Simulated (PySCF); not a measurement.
CH₃N, SMILES C=N, geometry in Å:

```xyz
5

C     -0.2940     0.0596     0.2434
N      0.3827    -0.6724    -0.5341
H     -1.1749    -0.3669     0.7509
H     -0.0803     1.1217     0.4707
H      1.1665    -0.1421    -0.9309
```

Simulated rotational absorption lines between 10 and 1200 GHz at 8 K: rigid rotor with the equilibrium constants and dipole of one optimised conformer (PBE0-D3(BJ)/def2-SVP, PySCF 2.14.0), commonest isotopes; no centrifugal distortion, hyperfine structure, internal rotation or nuclear-spin weights; lines within 1 MHz of each other are summed. Lines of different type are drawn apart.

### What are the rotational constants, and what kind of rotor is it?

Rotational constants A, B, C = 195.4, 34.96, 29.65 GHz; Ray's κ = −0.94, a near-prolate asymmetric top.

### Assign the strongest lines, as J(Ka,Kc).

| GHz | upper | lower | type | relative intensity |
| --- | --- | --- | --- | --- |
| 284.40 | 2(1,2) | 1(0,1) | b | 1.00 |
| 621.40 | 2(2,0) | 1(1,1) | b | 0.98 |
| 615.97 | 2(2,1) | 1(1,0) | b | 0.95 |
| 341.10 | 3(1,3) | 2(0,2) | b | 0.79 |
| 225.09 | 1(1,1) | 0(0,0) | b | 0.70 |
| 691.83 | 3(2,1) | 2(1,2) | b | 0.56 |
| 675.28 | 3(2,2) | 2(1,1) | b | 0.52 |
| 165.79 | 1(1,0) | 1(0,1) | b | 0.45 |

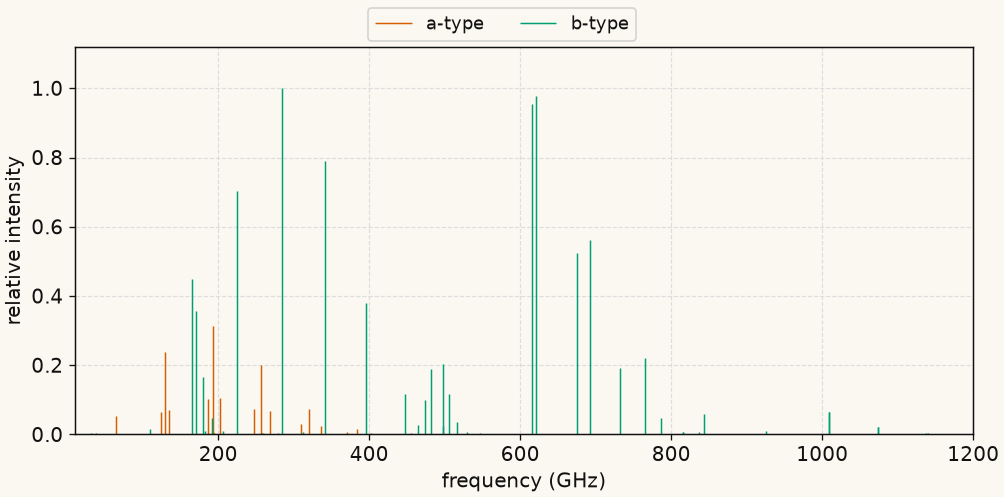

Note: coarse grid, loose stop and no frequency check, small forces are noise and the end may be a saddle.

The PBE0-D3(BJ)/def2-SVP geometry optimisation behind this (5 atoms in its input) took 4.4 s of wall time on one thread (processor not recorded).
